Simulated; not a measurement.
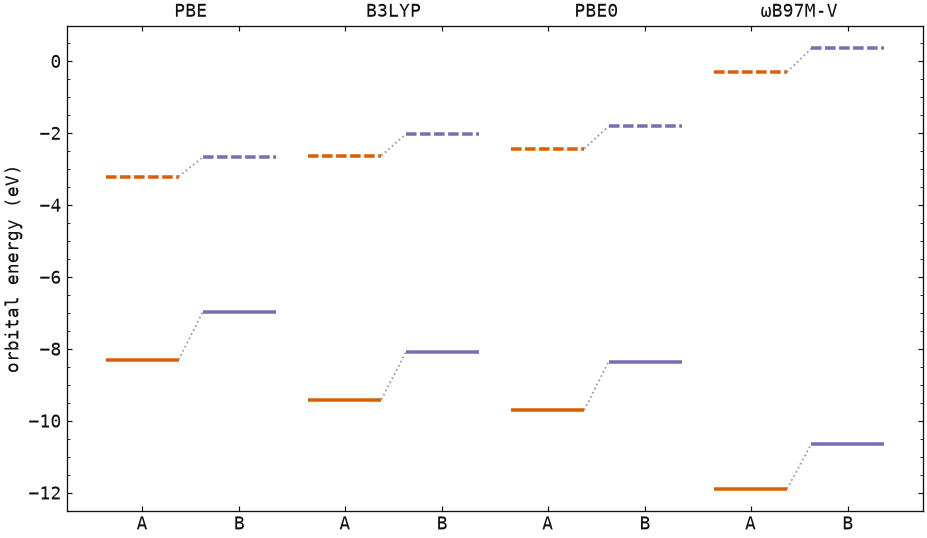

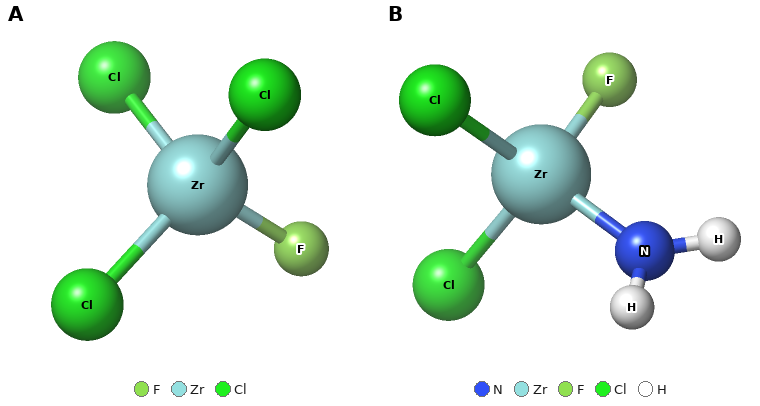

One change: A, ZrCl₃F (SMILES [F][Zr]([Cl])([Cl])[Cl]), becomes B, ZrNH₂Cl₂F (SMILES [NH2][Zr]([F])([Cl])[Cl]). Cl on Zr is replaced by NH₂. HOMO (solid) and LUMO (dashed) computed in def2-TZVPP at PBE0-D4/def2-TZVP geometries, both minima by their frequencies, gas phase. Empty levels above zero depend strongly on the basis.

What does the change do to HOMO and LUMO?

Answer. PBE: the HOMO rises by 1.34 eV, the LUMO rises by 0.55 eV, and the separation goes from 5.09 to 4.30 eV. B3LYP: the HOMO rises by 1.31 eV, the LUMO rises by 0.60 eV, and the separation goes from 6.78 to 6.07 eV. PBE0: the HOMO rises by 1.34 eV, the LUMO rises by 0.62 eV, and the separation goes from 7.27 to 6.55 eV. ωB97M-V: the HOMO rises by 1.25 eV, the LUMO rises by 0.66 eV, and the separation goes from 11.59 to 11.00 eV.

Do the functionals agree on the effect?

Answer. They agree on the direction for both levels; the HOMO shift lies between 1.25 and 1.34 eV and the LUMO shift between 0.55 and 0.66 eV, while the separations themselves differ by up to 6.7 eV between functionals.

Note: core potentials past krypton.
